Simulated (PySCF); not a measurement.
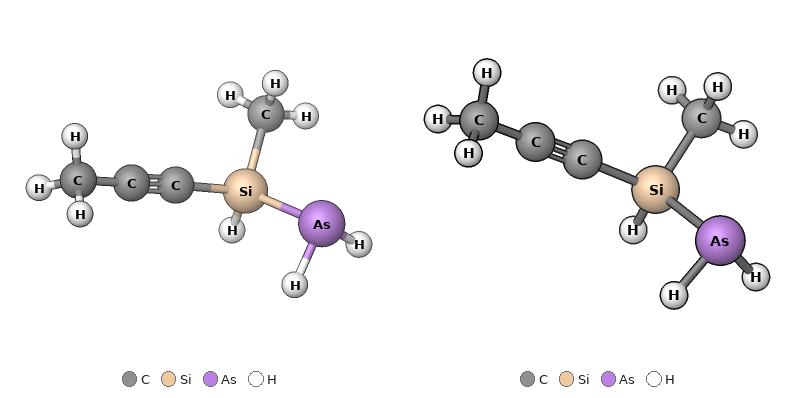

Both panels show the same species.

The computed structure is the end point of a GFN2-xTB optimisation. No frequency run is at hand to confirm it as a minimum.

Description:

It has 15 atoms: 4 carbon, 9 hydrogen, 1 arsenic and 1 silicon (C4H9AsSi). Its SMILES string is `CC#C[Si@@H](C)[AsH2]`. It has no ring. Among its groups: alkyne, Si–H bond. This geometry has C1 symmetry. Coordination: 2 C tetrahedral; 2 C linear; 1 Si tetrahedral; 1 As trigonal pyramidal.

More results for the same structure follow; atom numbers are the same in all pictures, views and colours differ.

**Shape**

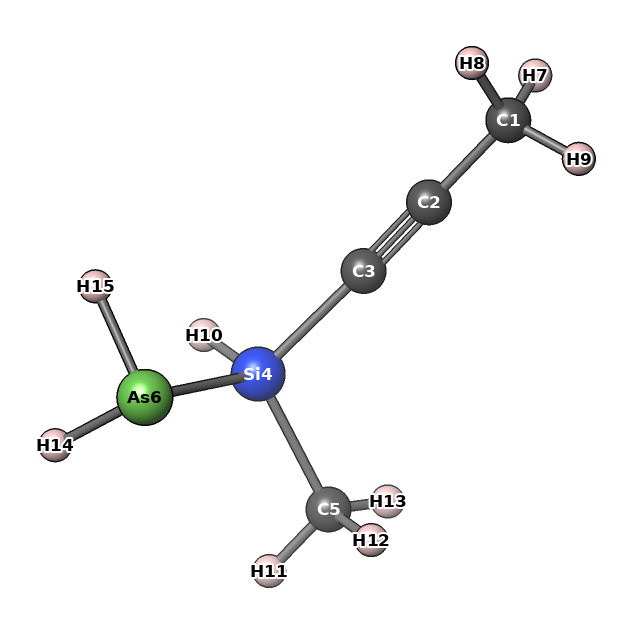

Atoms fade into the background with distance from the viewer. No frequency run is at hand to confirm it as a minimum.

Which atoms or bonds are stereogenic?

Answer. Centres: Si4.

Assign CIP descriptors.

Answer. Si4: R (priorities As6 > C3 > C5 > H10).

**Dipole moment**

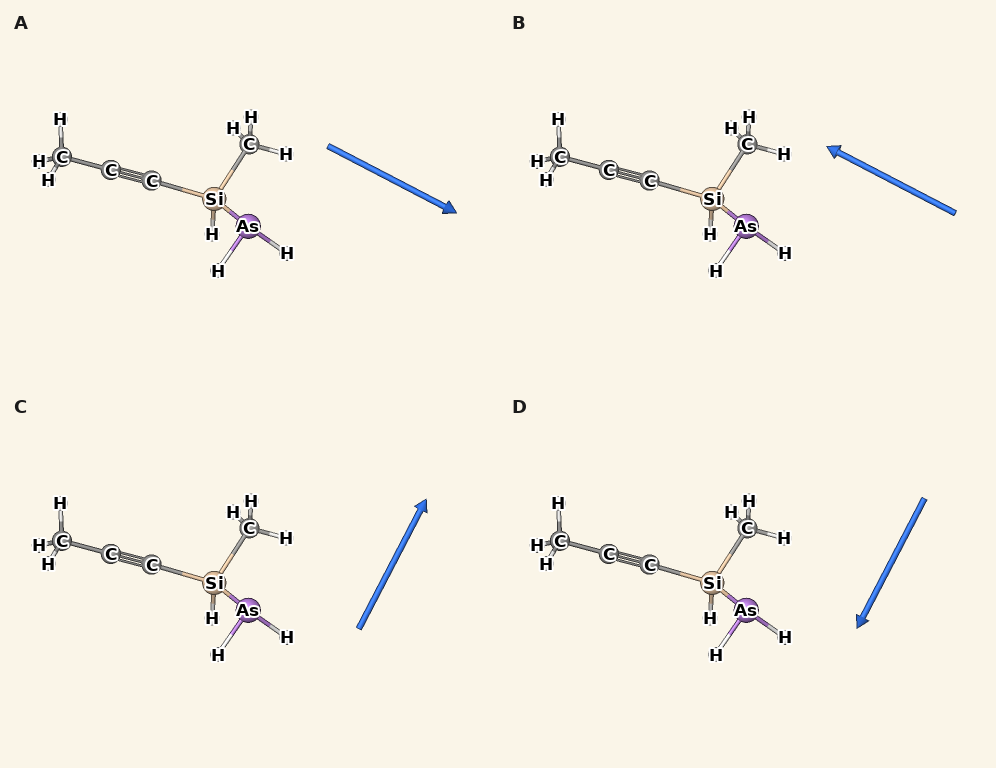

The same molecule four times, each with an arrow. No frequency run is at hand to confirm it as a minimum. Method: PBE0/def2-SVPD, gas phase (PySCF 2.14.0).

Which arrow points along the dipole moment, from the negative to the positive end?

Answer. B. The dipole moment is 1.21 D.

**Bond orders**

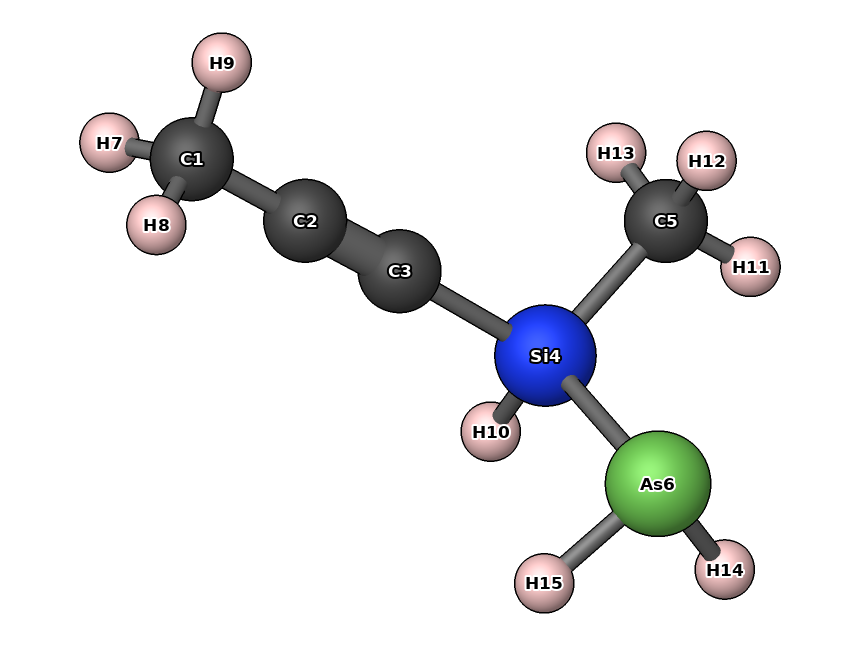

The thickness of each stick grows with its Mayer bond order. No frequency run is at hand to confirm it as a minimum. Method: PBE0/pcSseg-1 (PySCF 2.14.0).

Which bond has the highest Mayer bond order?

Answer. C2–C3, 2.55, at a length of 1.206 Å.

List the Mayer bond orders of C1–C2, C1–H7, C1–H8, C1–H9, C2–C3, C3–Si4, Si4–C5, Si4–As6, Si4–H10, C5–H11, C5–H12, C5–H13, As6–H14, As6–H15.

```tsv
bond	Mayer order	length (Å)
C1–C2	1.18	1.447
C1–H7	0.92	1.090
C1–H8	0.92	1.090
C1–H9	0.92	1.090
C2–C3	2.55	1.206
C3–Si4	0.99	1.852
Si4–C5	0.96	1.907
Si4–As6	0.93	2.344
Si4–H10	0.92	1.479
C5–H11	0.96	1.088
C5–H12	0.95	1.088
C5–H13	0.96	1.085
As6–H14	0.94	1.504
As6–H15	0.94	1.500
```

**NMR shielding**

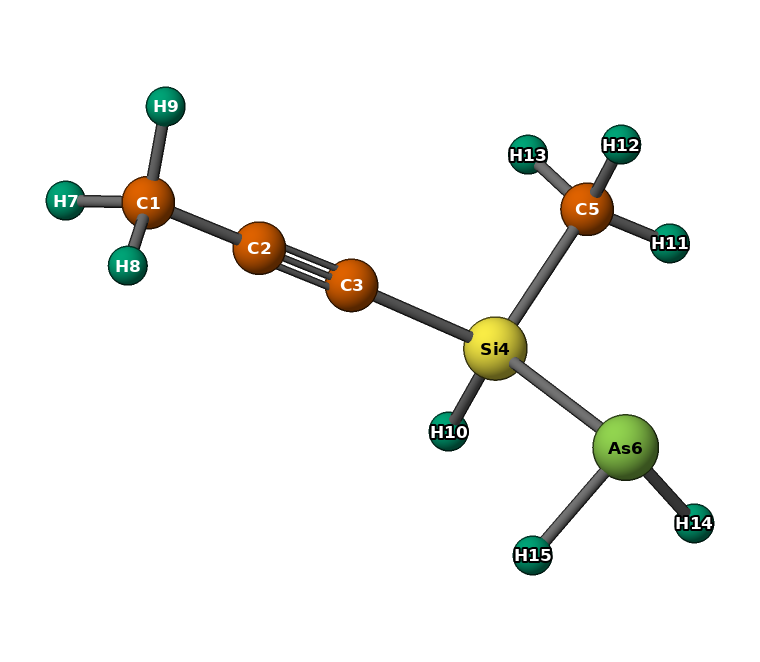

The questions are on isotropic NMR shieldings of the H atoms. No frequency run is at hand to confirm it as a minimum. Level of theory: GIAO PBE0/pcSseg-1 NMR shielding, non-relativistic, gas phase (PySCF 2.14.0).

Give the isotropic NMR shieldings of the H atoms atom by atom.

| atom | σ (ppm) |
| --- | --- |
| H7 | 29.64 |
| H8 | 29.65 |
| H9 | 29.64 |
| H10 | 26.48 |
| H11 | 31.56 |
| H12 | 31.28 |
| H13 | 31.12 |
| H14 | 30.04 |
| H15 | 29.85 |

The geometry is semi-empirical. Around As, Si such bond lengths and angles can be off by a tenth of an ångström or more and by several degrees, and values that hang on the shape move with them.

Wall-clock times with 15 atoms in the input: PBE0/pcSseg-1 NMR shielding, 20 s; TDDFT PBE0/def2-SVPD, 30 s. They ran on one thread of Arm Neoverse V2. The times give a sense of scale, and aren't a controlled comparison. The hosts were shared with other jobs, which can slow a run.
